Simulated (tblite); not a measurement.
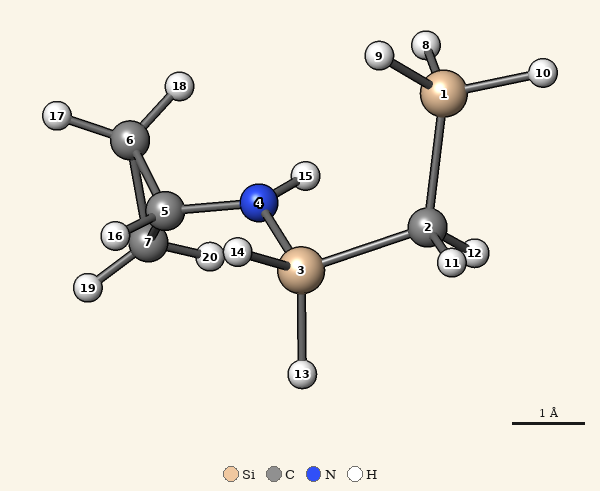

Figure 1. The starting structure (ball-and-stick view, seen at a tilt; atoms are numbered from 1 in the order of the input).

Molecular dynamics of C4H13NSi2

C4H13NSi2, SMILES [SiH3]C[SiH2]NC1CC1, computed with GFN2-xTB Langevin dynamics, gas phase (tblite 0.8.0).

### The input
```
{"job": {"kind": "md", "xc": "GFN2-xTB", "basis": "xTB", "temperature": 400, "steps": 2000, "every": 50}, "charge": 0, "multiplicity": 1}
Si     3.002972     0.705928    -0.371563
C      2.234497    -0.992435    -0.714614
Si     0.617008    -1.377644     0.196372
N     -0.420534    -0.038316    -0.075948
C     -1.724143     0.080397     0.474113
C     -2.485132     1.363038     0.341612
C     -2.942561     0.136465    -0.402632
H      2.153808     1.770015    -0.918719
H      3.185433     0.910526     1.066041
H      4.311192     0.795389    -1.033963
H      2.950310    -1.766671    -0.441424
H      2.079080    -1.101832    -1.788042
H      0.083840    -2.669981    -0.279790
H      0.816268    -1.473077     1.647197
H     -0.312242     0.509623    -0.915628
H     -1.806447    -0.465354     1.404463
H     -3.073530     1.708988     1.177486
H     -2.034016     2.159960    -0.231068
H     -3.843104    -0.358475    -0.074164
H     -2.797848     0.114135    -1.472460
```

The first line tells a small driver script what to run in tblite; the rest is the geometry in Å.

Launch command:
```bash
OMP_NUM_THREADS=1 python <driver script> task.json out
```

### Log
```
t/fs     T/K      E/eV
    0.0   328.5   -586.72726
   25.0   209.8   -586.05877
   50.0   303.8   -586.11509
   75.0   261.6   -586.16462
  100.0   260.9   -586.22730
  125.0   347.0   -586.21629
  150.0   319.8   -585.89917
  175.0   283.5   -585.88791
  200.0   319.5   -585.90725
  225.0   349.3   -586.20530
  250.0   270.2   -585.90422
  275.0   262.1   -585.73649
  300.0   263.3   -585.78560
  325.0   381.5   -586.17065
  350.0   269.5   -586.07238
  375.0   301.1   -585.99613
  400.0   346.4   -586.02898
  425.0   325.4   -585.89692
  450.0   387.9   -585.89493
  475.0   393.7   -585.87686
  500.0   410.4   -585.91292
  525.0   351.3   -585.67341
  550.0   397.7   -585.87126
  575.0   403.7   -585.82068
  600.0   410.3   -585.67275
  625.0   523.8   -585.76010
  650.0   525.1   -585.74342
  675.0   508.2   -585.69177
  700.0   327.7   -585.53897
  725.0   305.2   -585.65017
  750.0   426.9   -585.95759
  775.0   342.0   -585.56761
  800.0   503.2   -586.00099
  825.0   407.8   -585.79550
  850.0   322.3   -585.59419
  875.0   461.0   -586.00128
  900.0   451.8   -585.97869
  925.0   337.1   -585.86986
  950.0   314.8   -585.83912
  975.0   361.8   -585.94845
 1000.0   442.2   -585.86436
```

### Trajectory as extended XYZ (Å, eV, eV/Å), 5 of the 41 frames kept, from step=0 to step=40
```
20
Properties=species:S:1:pos:R:3:forces:R:3 step=0 time_fs=0.0 energy=-586.72726 temperature=328.5
Si    3.0030    0.7059   -0.3716    0.0016   0.0025   0.0015
C     2.2345   -0.9924   -0.7146    0.0053   0.0011  -0.0052
Si    0.6170   -1.3776    0.1964    0.0013   0.0009  -0.0041
N    -0.4205   -0.0383   -0.0759   -0.0033  -0.0030   0.0031
C    -1.7241    0.0804    0.4741    0.0000   0.0066   0.0038
C    -2.4851    1.3630    0.3416    0.0025  -0.0039   0.0022
C    -2.9426    0.1365   -0.4026   -0.0054   0.0055   0.0003
H     2.1538    1.7700   -0.9187    0.0035   0.0027   0.0051
H     3.1854    0.9105    1.0660    0.0016  -0.0012  -0.0071
H     4.3112    0.7954   -1.0340   -0.0010  -0.0064  -0.0009
H     2.9503   -1.7667   -0.4414   -0.0025   0.0072   0.0041
H     2.0791   -1.1018   -1.7880   -0.0010   0.0021  -0.0017
H     0.0838   -2.6700   -0.2798   -0.0039  -0.0046   0.0000
H     0.8163   -1.4731    1.6472   -0.0031   0.0013   0.0050
H    -0.3122    0.5096   -0.9156    0.0049  -0.0032   0.0012
H    -1.8064   -0.4654    1.4045    0.0043   0.0035   0.0010
H    -3.0735    1.7090    1.1775    0.0037  -0.0041  -0.0080
H    -2.0340    2.1600   -0.2311   -0.0062  -0.0068   0.0032
H    -3.8431   -0.3585   -0.0742   -0.0028  -0.0022  -0.0051
H    -2.7978    0.1141   -1.4725    0.0005   0.0020   0.0015
20
Properties=species:S:1:pos:R:3:forces:R:3 step=10 time_fs=250.0 energy=-585.90422 temperature=270.2
Si    2.8969    0.5404    0.6696    0.7318   0.2512  -1.2866
C     1.9608   -0.9047   -0.1892    1.6722  -0.5156  -0.1226
Si    0.3473   -1.2677    0.7130    0.7947  -0.2983  -0.0926
N    -0.7248    0.0610    0.7849   -0.4980   1.0176  -0.4306
C    -2.0327   -0.2084    0.3678   -2.1143   0.0161  -1.4708
C    -3.0245    0.9088    0.1783   -0.6452   0.1182   0.2955
C    -2.4541    0.2474   -1.0356   -0.6083  -0.0818  -0.5582
H     2.4414    1.8734    0.1624    0.0286  -0.4426   0.3012
H     2.9936    0.4922    2.1253   -0.2347  -0.0424  -0.0274
H     4.3263    0.3851    0.1722   -0.6112   0.1658   0.2606
H     2.6746   -1.7468    0.0795   -0.9434   0.5174  -0.2932
H     1.9855   -0.9256   -1.3243   -0.3034   0.4105   1.4122
H    -0.1097   -2.5064    0.0980   -0.3859  -0.1530  -0.0954
H     0.6079   -1.5170    2.1281    0.0286  -0.1238   0.1883
H    -0.6066    0.9806    0.3352    0.9585  -0.6474   0.5716
H    -2.5319   -1.1494    0.6080    0.7407   0.0760   0.3042
H    -4.1035    0.7672    0.3405    0.6958   0.0234   0.3200
H    -2.6769    1.9101    0.3993   -0.1306  -0.0141  -0.0002
H    -3.1336   -0.3868   -1.6221    0.3541   0.1916   0.3875
H    -1.8988    0.9097   -1.6972    0.4703  -0.4687   0.3365
20
Properties=species:S:1:pos:R:3:forces:R:3 step=20 time_fs=500.0 energy=-585.91292 temperature=410.4
Si    3.4315   -0.2983    0.5805    1.1644   1.9230   1.2368
C     2.1487   -1.4518    0.0384   -2.5356   0.2268  -1.7541
Si    0.4652   -1.5973    0.9453   -0.3309   1.4090   0.3101
N    -0.5719   -0.2308    0.5746   -1.4276  -1.0743   0.0164
C    -2.0110   -0.0517    0.8909    1.0065  -2.5369   0.5545
C    -2.6648    1.2529    0.7051    0.1748   0.7909  -1.1277
C    -3.0133    0.0886   -0.2340    0.8151   0.4947  -0.5053
H     2.9032    1.0972    0.4456    0.0147  -0.3482   0.1655
H     3.6142   -0.6173    2.0268    0.2584   0.1865  -0.3930
H     4.6916   -0.1464   -0.1801   -0.1430  -0.4342   0.1304
H     2.4756   -2.4560   -0.0414    0.4914  -0.8339  -0.2838
H     1.8356   -1.0891   -0.9947    0.4148  -0.7230   0.8203
H    -0.2196   -2.7576    0.4891   -0.4513  -0.7321  -0.3568
H     0.6141   -1.6751    2.4000    0.2007  -0.1427   0.1847
H    -0.1562    0.6310    0.7554    1.0338   1.5210   0.0323
H    -2.2751   -0.7840    1.7224   -0.0616   1.1892  -0.8737
H    -3.4612    1.6430    1.3540    0.6987  -0.2737  -0.2028
H    -1.9671    2.0407    0.2599   -1.2342  -0.9678   0.6546
H    -3.9564   -0.4406   -0.1387    0.1613   0.3262   0.0978
H    -2.6567    0.1285   -1.2981   -0.2505  -0.0005   1.2937
20
Properties=species:S:1:pos:R:3:forces:R:3 step=30 time_fs=750.0 energy=-585.95759 temperature=426.9
Si    2.7911   -1.0015    0.6068    1.4860   1.3616   1.0353
C     1.6878   -2.4774    0.3649   -0.6549  -0.5271  -0.3596
Si    0.0469   -2.1892    1.2722   -1.0890  -0.1161  -0.9120
N    -0.2583   -0.4842    1.0855    0.1877  -0.7606  -0.0659
C    -1.4831    0.1927    1.3553   -0.6500   0.4139  -0.6776
C    -1.4819    1.6625    1.0658   -0.5825   1.8709   1.7225
C    -2.1857    0.7479    0.1259   -0.2488   0.2717   0.5542
H     2.4417    0.3204   -0.0415    0.1075  -0.8003  -0.0085
H     2.9673   -0.5519    2.0650   -0.3191  -0.4000  -0.7617
H     4.1954   -1.4072    0.3059   -0.3736   0.1498  -0.2386
H     2.1582   -3.3798    0.8005   -0.2404   0.4582  -0.5136
H     1.4636   -2.6498   -0.7078    0.3703  -0.1001   0.6035
H    -1.1140   -3.0253    0.6715    0.7444   0.4487   0.3321
H     0.2607   -2.6875    2.6003   -0.1158   0.1025   0.7107
H     0.1312   -0.1391    0.2017   -0.1890   0.0321   0.6110
H    -2.1562   -0.2107    2.1022    0.5400  -0.1447   0.1925
H    -2.1961    2.3564    1.6074    0.7346  -1.0624  -0.2211
H    -0.5477    2.2299    1.0077   -0.1901  -0.7069  -0.7871
H    -3.2754    0.8866    0.1863    0.6738  -0.4072  -0.5170
H    -1.7127    0.5214   -0.7982   -0.1910  -0.0838  -0.6991
20
Properties=species:S:1:pos:R:3:forces:R:3 step=40 time_fs=1000.0 energy=-585.86436 temperature=442.2
Si    2.8293   -1.9804    0.7266    0.0376  -1.2789  -0.5995
C     1.5906   -3.1317    1.5720   -1.0222   1.1711   1.2289
Si   -0.1587   -2.3699    2.0963    1.7901   0.4102   0.8283
N    -0.2533   -0.6968    1.7293   -1.6070   1.3106  -0.2943
C    -1.4863    0.1023    1.7377    0.1280  -0.7155  -1.4938
C    -1.4796    1.2913    0.8448   -2.9650  -0.9649   0.7004
C    -2.4987    0.1660    0.4922    1.7300   0.2334   1.8212
H     2.6287   -1.5575   -0.6709   -0.1654  -0.2112   0.0732
H     2.8947   -0.8121    1.4848    0.2346   1.4314   0.9017
H     4.0442   -2.7920    0.8039    0.2760   0.1416  -0.1544
H     2.0374   -3.4825    2.5319   -0.2421   0.0874  -0.8194
H     1.4159   -3.9640    0.9391   -0.1466  -0.8612  -0.3302
H    -1.2592   -3.0122    1.4965   -0.9560  -0.8705  -0.4898
H    -0.2366   -2.3117    3.5929   -0.0583  -0.2827  -0.4174
H     0.2717   -0.2417    1.0102    0.7381  -0.4360  -0.2269
H    -1.9748    0.1554    2.6956    0.1210   0.0353   0.1237
H    -1.9355    2.1900    1.2021    0.0025   0.4586   0.1662
H    -0.7820    1.4203    0.0999    1.6880   0.2689  -1.0188
H    -3.5608    0.3335    0.7801    1.1158  -0.4117  -0.6306
H    -2.1985   -0.4679   -0.3586   -0.6989   0.4841   0.6316
```

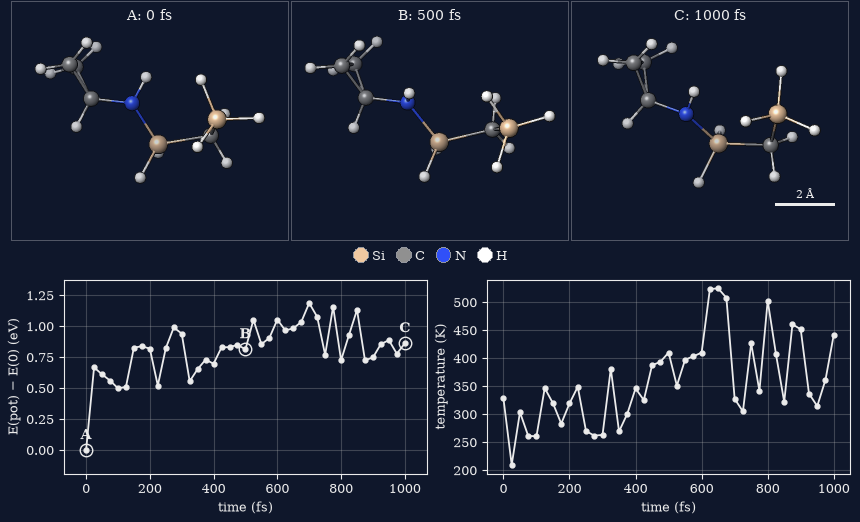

Figure 2. Frames of the molecular dynamics (ball-and-stick, seen at a tilt) above the curves, on which the letters mark them. The trajectory kept here has 41 frames over 1000 fs. The temperature starts at 328 K, ranges from 210 to 525 K and averages 406 K over the second half. The potential energy ends 0.863 eV above its first value. After an unweighted best fit of the last frame on the first, the root-mean-square displacement is 0.54 Å, and H15 has moved furthest (1.06 Å).

### Key numbers

```tsv
quantity	value
outcome	finished
mean temperature over the second half	406 K
trajectory	41 frames kept, 1000 fs
hardware	1 CPU thread, shared host
wall time	13 s
peak memory	0.19 GiB
```

Hardware: one thread of Intel Xeon 6975P-C. The machine was shared with other jobs.
